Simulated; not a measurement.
C4H12Cl4Ga2N2

Input

```
crystal:
  periodic: [false, false, false]
  atoms:
    - {symbol: Ga, position_ang: [0.269246, -0.046765, -1.394420]}
    - {symbol: Cl, position_ang: [-0.968768, -1.216928, -2.724791]}
    - {symbol: Cl, position_ang: [1.928164, 1.050093, -2.241150]}
    - {symbol: N, position_ang: [-0.841021, 1.116583, -0.199952]}
    - {symbol: C, position_ang: [-0.393630, 2.525254, -0.157378]}
    - {symbol: C, position_ang: [-2.291075, 1.048136, -0.480892]}
    - {symbol: Ga, position_ang: [-0.275275, 0.042041, 1.393396]}
    - {symbol: Cl, position_ang: [0.956558, 1.208634, 2.732693]}
    - {symbol: Cl, position_ang: [-1.937089, -1.058350, 2.229666]}
    - {symbol: N, position_ang: [0.840036, -1.117353, 0.199786]}
    - {symbol: C, position_ang: [0.400438, -2.528503, 0.158786]}
    - {symbol: C, position_ang: [2.289755, -1.040594, 0.480413]}
    - {symbol: H, position_ang: [-0.931872, 3.072734, 0.634278]}
    - {symbol: H, position_ang: [0.682889, 2.581836, 0.051592]}
    - {symbol: H, position_ang: [-0.587384, 3.016573, -1.125476]}
    - {symbol: H, position_ang: [-2.857520, 1.572466, 0.306753]}
    - {symbol: H, position_ang: [-2.513884, 1.518516, -1.453147]}
    - {symbol: H, position_ang: [-2.628324, 0.003710, -0.514735]}
    - {symbol: H, position_ang: [0.940724, -3.073598, -0.633127]}
    - {symbol: H, position_ang: [0.598378, -3.018002, 1.126974]}
    - {symbol: H, position_ang: [-0.676026, -2.591077, -0.048616]}
    - {symbol: H, position_ang: [2.621621, 0.005659, 0.511788]}
    - {symbol: H, position_ang: [2.515228, -1.507438, 1.453742]}
    - {symbol: H, position_ang: [2.858852, -1.563615, -0.306182]}
basis:
  gaussian: {orbitals: def2-TZVP, fitting: {mean_field: def2-universal-jkfit}, initial_orbitals: start.molden}
hamiltonian: {xc: pbe0, dispersion: d4}
scf: {omitted_lower_state_checks: [starts]}
output: {orbitals: {seedname: orbitals}}
```

Run with:

```sh
dft run in.yaml --threads 2 --pin off --events-out ev --progress --plain --max-ram 32768MiB --backend cuda --devices 0, --max-vram 18GiB
```

Geometry: r2SCAN-D4/def2-SVP.

Theory: RKS PBE0-D4/def2-TZVP.

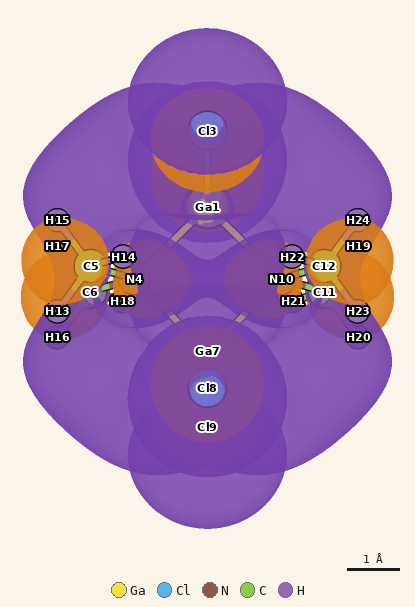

Figure 1. The LUMO at ±0.03 Å⁻³ᐟ² (orange and purple are the two phases), seen from one side.

### Describe this orbital and give its energy.

Its weight (Hirshfeld) is mainly on Ga1 (about 20 %), Ga7 (about 20 %), Cl3 (about 10 %), Cl2 (about 10 %), Cl8 (about 10 %) and Cl9 (about 10 %); it is gerade (even under inversion). Its energy is −0.68 eV.

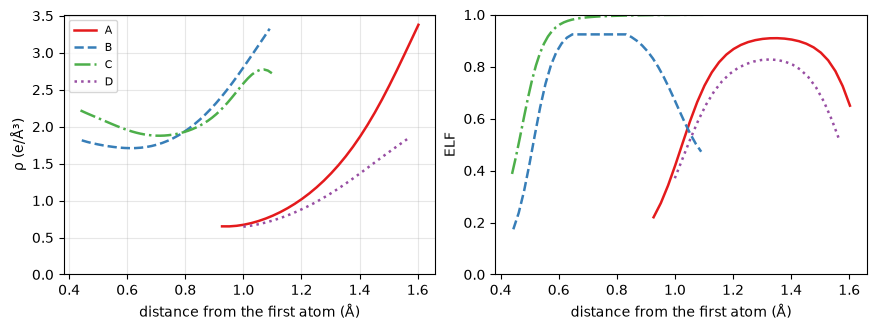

Figure 2. Electron density and electron localisation function along straight lines between neighbouring atoms. The curves leave out the atomic cores.

### Which curve belongs to which contact (C–H, C–N, Ga–Cl and Ga–N)? The first atom named is at distance zero.

Curve A: Ga–N (2.00 Å): ρ is about 0.67 e/Å³ halfway; the ELF peaks at about 0.90 in the valence shell of N, 0.7 Å from its nucleus, and is about 0.40 at the midpoint. Curve B: C–N (1.48 Å): ρ at the midpoint is about 1.8 e/Å³; the ELF peaks at about 0.90 between the atoms; localised, covalent bonding. Curve C: C–H (1.10 Å): ρ at the midpoint is about 2 e/Å³; the ELF climbs to about 1 towards the hydrogen, as it does in any bond to H (an ordinary covalent bond to hydrogen). Curve D: Ga–Cl (2.16 Å): ρ at the midpoint is about 0.71 e/Å³; the ELF peaks at about 0.85 in the valence shell of Cl, 0.8 Å from its nucleus, and is about 0.60 at the midpoint.

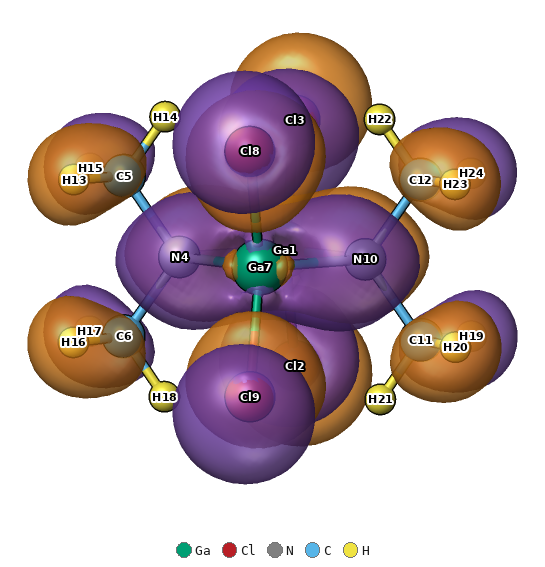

Figure 3. The HOMO−1 at ±0.05 Å⁻³ᐟ² (orange and purple are the two phases), seen across its widest extent.

### Where does this orbital lie, and at what energy?

Its weight (Hirshfeld) is mainly on N4 (about 15 %), N10 (about 15 %), Cl3 (about 10 %), Cl2 (about 10 %), Cl9 (about 10 %) and Cl8 (about 10 %); it is ungerade (odd under inversion). Its energy is −8.56 eV.

Time and hardware: the PBE0-D4/def2-TZVP single point behind this (24 atoms in its input) took 13 s of wall time on one NVIDIA H100 GPU, with 2 threads of AMD EPYC 7R13. The host and GPU were shared, so the time is rough. The program was a development build.
